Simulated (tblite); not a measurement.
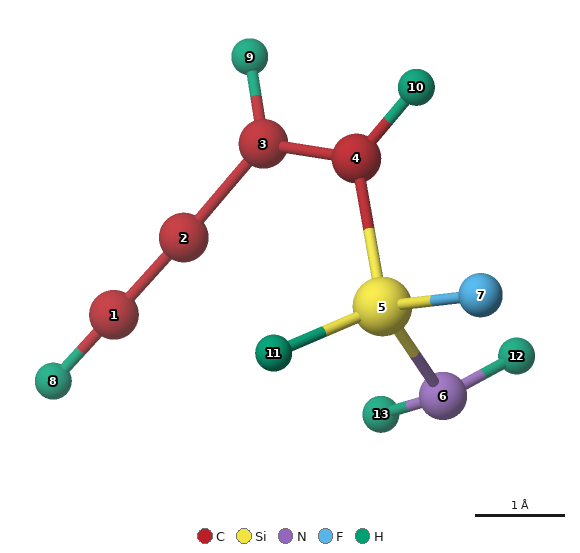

Starting structure of C₄H₆FNSi. The picture is a ball-and-stick view, seen at a tilt.

Level of theory: GFN2-xTB geometry optimisation, gas phase in tblite.

```xyz
13

C     2.1661   -1.3791    0.0635
C     1.6666   -0.2881    0.2663
C     1.1236    1.0056    0.5370
C    -0.0864    1.3854    0.0960
Si   -1.0828    0.1634   -0.8579
N    -1.7415   -1.0178    0.2966
F    -2.3538    0.9746   -1.6158
H     2.6045   -2.3202   -0.1057
H     1.6931    1.7288    1.1032
H    -0.4893    2.3607    0.3140
H    -0.2705   -0.4310   -1.9134
H    -2.2446   -0.5490    1.0915
H    -0.9893   -1.6328    0.7071
```

Predict the outcome.

Answer. After 129 geometry steps the energy has fallen by 0.414 eV. The largest move after the best rigid fit is that of F7, 0.80 Å. Largest moves by element: F 0.80 Å, H 0.75 Å, C 0.41 Å, N 0.32 Å, Si 0.15 Å. Some distances before and after: Si5–F7 1.688 → 1.615 Å, Si5–N6 1.778 → 1.716 Å, N6–H12 1.051 → 1.007 Å, C4–Si5 1.843 → 1.883 Å. Bond angles that change, for instance: C4–Si5–N6 107.7° → 117.2°, Si5–N6–H12 111.8° → 119.0°, C3–C4–Si5 118.0° → 124.7°. Among other motions, groups turn about C4–Si5 by about 30°, Si5–N6 by about 25°.

History of the run:

```json
{"step": "0", "E − E(0), eV": "0.0000"}
{"step": "1", "E − E(0), eV": "-0.1117"}
{"step": "2", "E − E(0), eV": "-0.1287"}
{"step": "3", "E − E(0), eV": "-0.2103"}
{"step": "4", "E − E(0), eV": "-0.2253"}
{"step": "5", "E − E(0), eV": "-0.2499"}
{"step": "6", "E − E(0), eV": "-0.2636"}
{"step": "7", "E − E(0), eV": "-0.2806"}
{"step": "8", "E − E(0), eV": "-0.2944"}
{"step": "9", "E − E(0), eV": "-0.3075"}
{"step": "10", "E − E(0), eV": "-0.3168"}
{"step": "16", "E − E(0), eV": "-0.3488"}
{"step": "23", "E − E(0), eV": "-0.3765"}
{"step": "29", "E − E(0), eV": "-0.3880"}
{"step": "35", "E − E(0), eV": "-0.3988"}
{"step": "41", "E − E(0), eV": "-0.4048"}
{"step": "48", "E − E(0), eV": "-0.4066"}
{"step": "54", "E − E(0), eV": "-0.4072"}
{"step": "60", "E − E(0), eV": "-0.4077"}
{"step": "66", "E − E(0), eV": "-0.4082"}
{"step": "73", "E − E(0), eV": "-0.4085"}
{"step": "79", "E − E(0), eV": "-0.4086"}
{"step": "85", "E − E(0), eV": "-0.4089"}
{"step": "91", "E − E(0), eV": "-0.4106"}
{"step": "98", "E − E(0), eV": "-0.4118"}
{"step": "104", "E − E(0), eV": "-0.4122"}
{"step": "110", "E − E(0), eV": "-0.4123"}
{"step": "116", "E − E(0), eV": "-0.4126"}
{"step": "123", "E − E(0), eV": "-0.4137"}
{"step": "129", "E − E(0), eV": "-0.4142"}
```

Final geometry:

```xyz
13

C     2.1282   -1.3783    0.4688
C     1.7098   -0.2517    0.4517
C     1.2417    1.0772    0.4484
C     0.0552    1.4407   -0.0468
Si   -1.1902    0.2593   -0.8213
N    -1.5772   -1.1622    0.0597
F    -2.5804    1.0812   -0.8558
H     2.4968   -2.3607    0.4804
H     1.9245    1.7985    0.8864
H    -0.2018    2.4917    0.0002
H    -0.8789   -0.0955   -2.1969
H    -2.2952   -1.1193    0.7650
H    -0.8367   -1.7805    0.3426
```

The end point in the same view:

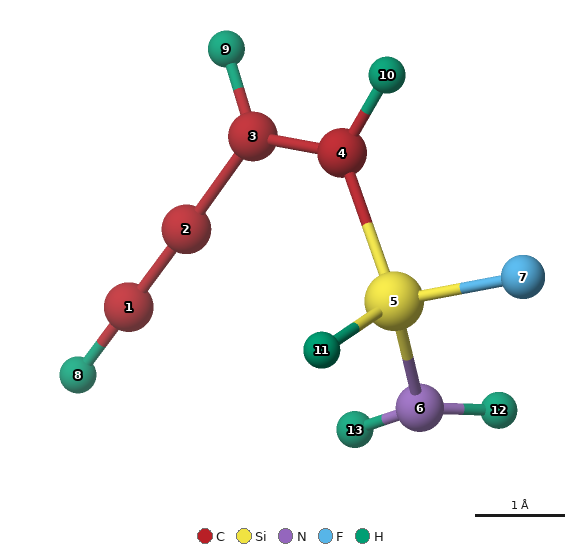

Cost: the GFN2-xTB geometry optimisation behind this (13 atoms in its input) took 0.57 s of wall time on one thread of Arm Neoverse V2, with a peak memory of 0.18 GiB. The host was shared with other jobs, which can slow a run.
